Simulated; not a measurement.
**Run report: ZrNH$_{4}$OF$_{3}$, geometry relaxation (part 1 of 2)**

The run: geometry relaxation of ZrNH$_{4}$OF$_{3}$. Method and program: RKS B3LYP/def2-SVP.

The input holds or restrains some coordinates. It belongs to a series of runs on one base structure; here: pulled along the bonds that form and break, towards end A. Figures and captions count atoms from 1; the log counts them from 0 in places.

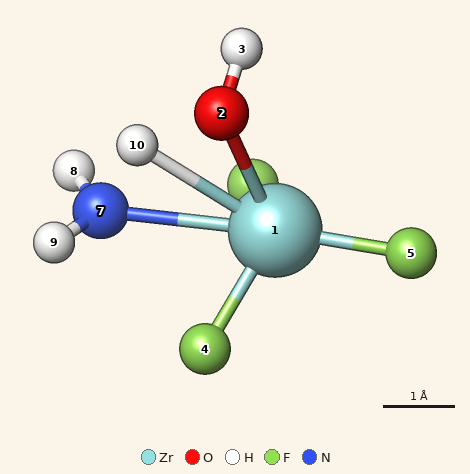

Figure 1. The input geometry (ball-and-stick view, seen at a tilt; atoms are numbered from 1 in the order of the input). Sticks mark near contacts. Bond lengths as drawn: F–Zr 1.98 Å, H–N 1.06 Å, H–O 1.01 Å, H–Zr 2.45 Å, N–Zr 2.51 Å and O–Zr 2.42 Å.

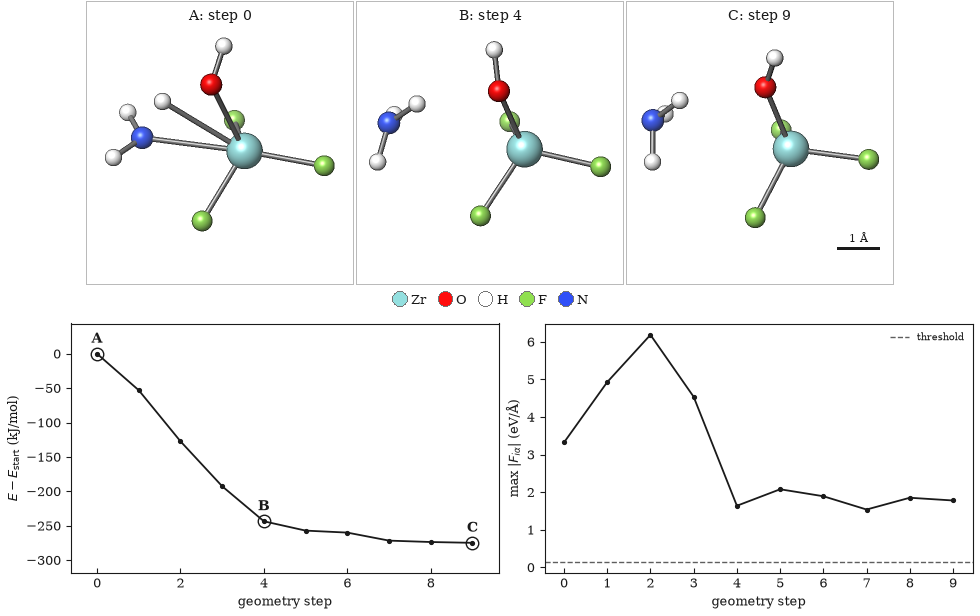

Figure 2. Frames of the restrained relaxation (ball-and-stick view, seen at a tilt) above the curves, on which the letters mark them (the first geometry is step 0 here and step 1 in the log).

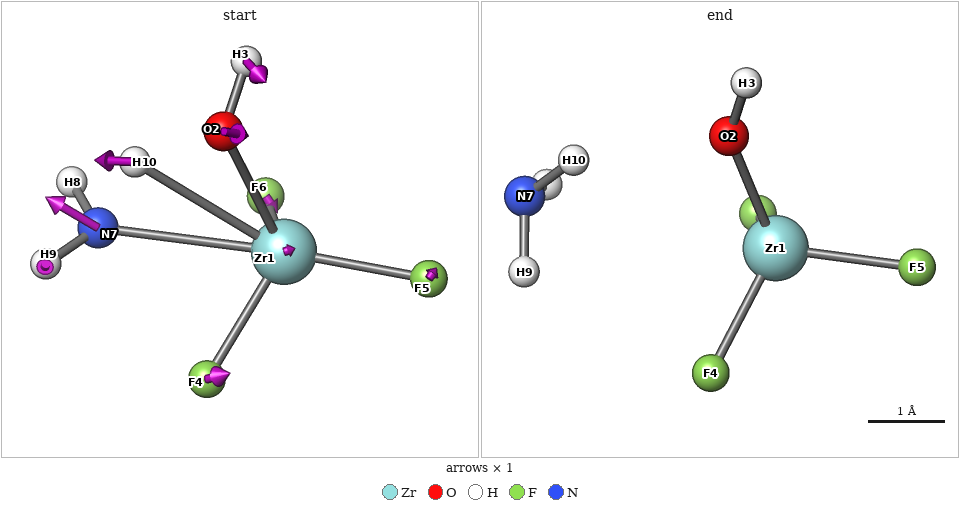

Figure 3. Before (left) and after (right) the restrained relaxation, at one scale (ball-and-stick view, seen at a tilt). The pink arrows give the displacements, at true length. The energy falls by 274.8 kJ/mol in 9 geometry steps. The largest force component goes from 3.3 to 1.8 eV/Å. N7 moves most after the best rigid fit: 0.84 Å. Largest moves by element: N 0.84 Å, H 0.63 Å, O 0.52 Å, F 0.43 Å, Zr 0.16 Å. Distances before and after: Zr1–N7 2.510 → 3.403 Å, Zr1–H10 2.448 → 2.959 Å, N7–H10 1.535 → 1.038 Å, Zr1–O2 2.420 → 2.013 Å. New bonds form: N7–H10 (1.54 → 1.04 Å). Bonds break: Zr1–N7 (2.51 → 3.40 Å). Among the angles that change: Zr1–O2–H3 109.5° → 148.3°, H8–N7–H9 120.0° → 109.6°, F5–Zr1–F6 109.5° → 105.9°. (Atoms are counted from 1 in the order of the input.)

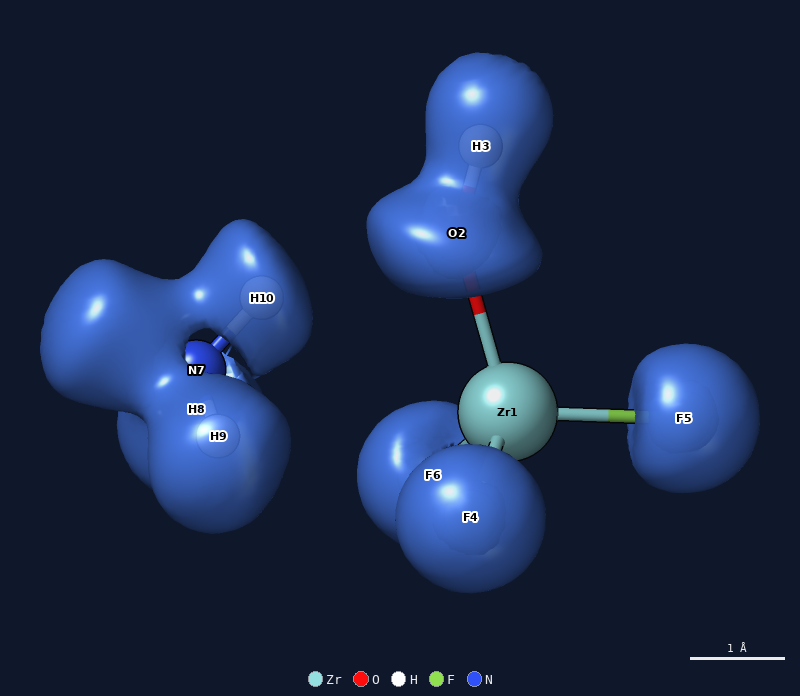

Figure 4. Isosurface of the ELF at 0.75 (blue), seen at an oblique angle. Only the valence region is drawn (cores and ρ < 0.01 e/Å³ removed). Profiles from the grid: Zr1···N7 (3.40 Å): the ELF is only about 0 between them. Zr–F (1.91 Å): the ELF peaks at about 0.85 in the valence shell of F, 0.5 Å from its nucleus, and drops to about 0.20 between the two atoms.

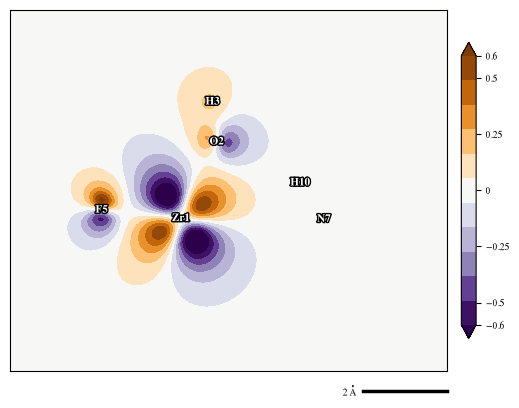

Figure 5. One frontier orbital on the plane of atoms O2, Zr1 and F5 (values in Å⁻³ᐟ²; the overall sign is arbitrary). The LUMO, at −1.40 eV. Its weight (Hirshfeld) is mainly on Zr1 (75 %).

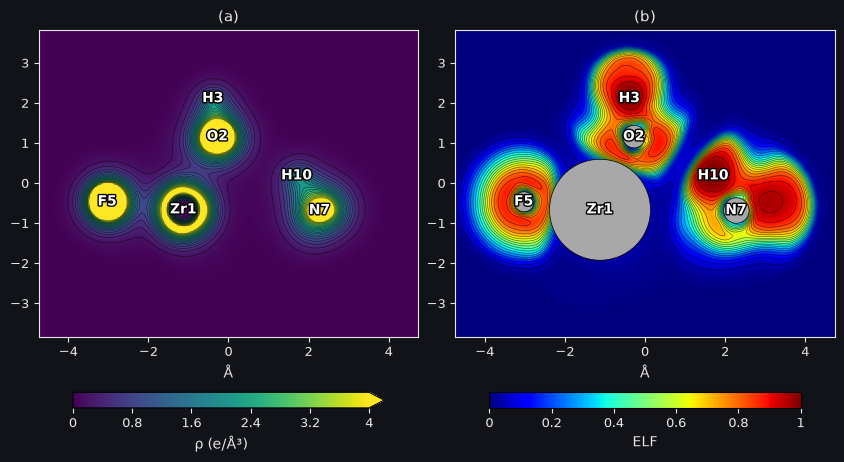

Figure 6. (a) electron density; (b) ELF on the plane of atoms O2, Zr1 and F5. Grey discs, where drawn, cover atomic cores. The section cuts through Zr, O, H, F and N sites. Zr1···N7 (3.40 Å): ρ at the midpoint is about 0.05 e/Å³; the ELF is only about 0 between them. Zr–O (2.01 Å): ρ is about 0.73 e/Å³ halfway; the ELF peaks at about 0.85 in the valence shell of O, 0.6 Å from its nucleus, and drops to about 0.15 between the two atoms. N–H (1.04 Å): ρ at the midpoint is about 2.7 e/Å³, with its minimum of 2.1 e/Å³ about 0.8 Å from N; the ELF climbs to about 1 towards the hydrogen (a covalent bond by its length).

These pictures come from the run below.

The input
```yaml
crystal:
  periodic: [false, false, false]
  atoms:
    - { symbol: Zr, position_ang: [0.0, 0.0, 0.0] }
    - { symbol: O, position_ang: [0.0, 0.0, 2.42] }
    - { symbol: H, position_ang: [-0.9095, -0.2814, 2.7571] }
    - { symbol: F, position_ang: [1.8671, 0.0, -0.6593] }
    - { symbol: F, position_ang: [-0.9326, 1.6157, -0.6593] }
    - { symbol: F, position_ang: [-0.9326, -1.6157, -0.6593] }
    - { symbol: "N", position_ang: [1.31, -1.9893, 0.7915] }
    - { symbol: H, position_ang: [0.8709, -2.954, 0.7746] }
    - { symbol: H, position_ang: [2.3024, -1.8649, 1.1426] }
    - { symbol: H, position_ang: [0.7831, -1.1892, 1.9914] }
basis:
  gaussian: { orbitals: def2-SVP }
hamiltonian:
  xc: b3lyp
relax:
  f_tol: 0.15
  max_steps: 25
  restrain:
    - { distance: [0, 6], at: 3.41, k: 30.0 }
    - { distance: [9, 1], at: 2.21, k: 30.0 }
    - { distance: [0, 1], at: 2.07, k: 30.0 }
    - { distance: [9, 6], at: 1.06, k: 30.0 }
output:
  orbitals: {}
```

Command:
```bash
dft run input.yaml --threads 4 --pin off --max-ram 5120MiB --backend cpu --events-out ev --progress --plain --runs-dir out
```

What the program printed
```
The last accepted step is kept in [file] (removed where the run ends without a failure and the disk answers)
Engine: dft, aarch64-unknown-linux-gnu
Functional definition: B3LYP
  parameter a0 = 0.2
  parameter ax = 0.72
  parameter ac = 0.81
  exchange = (1 - a0 - ax)*slater_x + ax*b88_x + a0*exact_x
  correlation = (1 - ac)*vwn_rpa_c + ac*lyp_c
1292 factors; integrals over basis functions are off by at most 2.9e-4 eV
mean field evaluation 1: about -13014.2703 eV, gradient 9.3e1 eV
mean field evaluation 2: about -12796.3867 eV, gradient 3.0e2 eV
mean field evaluation 4: about -13030.0661 eV, gradient 1.7e1 eV
mean field evaluation 8: about -13030.5572 eV, gradient 1.3e-1 eV
mean field evaluation 16: about -13030.5983 eV, gradient 1.9e-4 eV
mean field -13030.59834301 eV, -478.8656566489 hartree, gradient 4.1e-5 eV, S^2 0.000000; 0 other end points of the search recorded, 0 dependent functions left out
the calculation of the forces begins
reference -13030.59868267 eV, -478.8656691312 hartree; 29, 29 occupied and 92, 92 virtual orbitals, 1292 factors
relax step   1: F+E_penalty+E_count = -13030.59834301 eV  Δ(F+E_penalty+E_count) = +0.000e0 eV  max|allowed force component| = 3.322e0 eV/Å  E_restraint = 25.22028961 eV  max|allowed force component, restraints' pulls added| = 2.604e1 eV/Å  Δτ_max = 0.0000 Å  (30 SCF iters, accepted)
  distance Zr 0 - N 6 = 2.5100 Å
  distance H 9 - O 1 = 1.4870 Å
  distance Zr 0 - O 1 = 2.4200 Å
  distance H 9 - N 6 = 1.5354 Å
these checks for a lower state are left out or cut short: starts, cluster_reference, orbital_swaps, neighbouring_geometries, increment
1292 factors; integrals over basis functions are off by at most 3.5e-4 eV
mean field -13031.14842333 eV, -478.8858717278 hartree, gradient 1.7e-5 eV, S^2 0.000000; 0 other end points of the search recorded, 0 dependent functions left out
[... from here on the field's lines of each further geometry are left out, up to the last ...]
relax step   2: F+E_penalty+E_count = -13031.14842333 eV  Δ(F+E_penalty+E_count) = -5.501e-1 eV  max|allowed force component| = 4.929e0 eV/Å  E_restraint = 11.25918400 eV  max|allowed force component, restraints' pulls added| = 1.808e1 eV/Å  Δτ_max = 0.1969 Å  (37 SCF iters, accepted)
relax step   3: F+E_penalty+E_count = -13031.91733836 eV  Δ(F+E_penalty+E_count) = -7.689e-1 eV  max|allowed force component| = 6.186e0 eV/Å  E_restraint = 3.89322274 eV  max|allowed force component, restraints' pulls added| = 7.584e0 eV/Å  Δτ_max = 0.1937 Å  (38 SCF iters, accepted)
relax step   4: F+E_penalty+E_count = -13032.59494687 eV  Δ(F+E_penalty+E_count) = -6.776e-1 eV  max|allowed force component| = 4.537e0 eV/Å  E_restraint = 0.83580639 eV  max|allowed force component, restraints' pulls added| = 3.920e0 eV/Å  Δτ_max = 0.1948 Å  (30 SCF iters, accepted)
relax step   5: F+E_penalty+E_count = -13033.12237396 eV  Δ(F+E_penalty+E_count) = -5.274e-1 eV  max|allowed force component| = 1.639e0 eV/Å  E_restraint = 0.09937368 eV  max|allowed force component, restraints' pulls added| = 1.187e0 eV/Å  Δτ_max = 0.1946 Å  (30 SCF iters, accepted)
relax step   6: F+E_penalty+E_count = -13033.26275177 eV  Δ(F+E_penalty+E_count) = -1.404e-1 eV  max|allowed force component| = 2.078e0 eV/Å  E_restraint = 0.05606086 eV  max|allowed force component, restraints' pulls added| = 8.706e-1 eV/Å  Δτ_max = 0.2000 Å  (30 SCF iters, accepted)
relax step   7: F+E_penalty+E_count = -13033.29274760 eV  Δ(F+E_penalty+E_count) = -3.000e-2 eV  max|allowed force component| = 1.892e0 eV/Å  E_restraint = 0.03535082 eV  max|allowed force component, restraints' pulls added| = 2.037e0 eV/Å  Δτ_max = 0.1950 Å  (32 SCF iters, accepted)
relax step   8: F+E_penalty+E_count = -13033.41348299 eV  Δ(F+E_penalty+E_count) = -1.207e-1 eV  max|allowed force component| = 1.539e0 eV/Å  E_restraint = 0.05508524 eV  max|allowed force component, restraints' pulls added| = 2.356e-1 eV/Å  Δτ_max = 0.2000 Å  (37 SCF iters, accepted)
relax step   9: F+E_penalty+E_count = -13033.43453313 eV  Δ(F+E_penalty+E_count) = -2.105e-2 eV  max|allowed force component| = 1.852e0 eV/Å  E_restraint = 0.05016193 eV  max|allowed force component, restraints' pulls added| = 1.590e-1 eV/Å  Δτ_max = 0.2000 Å  (30 SCF iters, accepted)
the calculation of the forces begins
reference -13033.44714452 eV, -478.9703481732 hartree; 29, 29 occupied and 92, 92 virtual orbitals, 1292 factors
```

Time and hardware: the B3LYP/def2-SVP relaxation behind this (10 atoms in its input) took 23 s (wall time) on 4 threads of Arm Neoverse V2, with a peak memory of 0.28 GiB. The host was shared with other jobs. The program was a development build.
